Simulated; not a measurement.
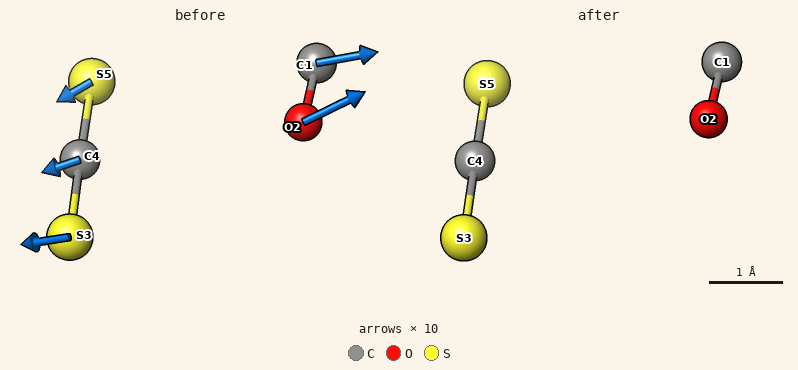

The structure of C2S2O before (left) and after (right) a relaxation, at one scale. The blue arrows give the displacements, magnified 10 times.

A ball-and-stick model, seen from a free direction.

Theory: RKS PBE0-D4/def2-TZVP. Set-up: force threshold 0.005 eV/Å; at most 200 steps.

Question: Describe what moved and what it gained.

Answer: O2 moves most after the best rigid fit: 0.099 Å. By element the largest moves are O 0.099 Å, C 0.090 Å, S 0.079 Å. Some distances before and after: C4–S5 1.570 → 1.549 Å, C1–O2 1.142 → 1.124 Å. After 6 geometry steps the energy has fallen by 4.75 kJ/mol. The largest force component goes from 1.9 to 0.0023 eV/Å.

Limits of the set-up: the start holds two separate molecules, 3.4 Å apart at their closest, whose relative position is a soft coordinate.

Time and hardware: the PBE0-D4/def2-TZVP relaxation behind this (5 atoms in its input) took 9.5 s on 4 threads of Intel Xeon Platinum 8488C. The host was shared, so the time is rough. The program was a development build.
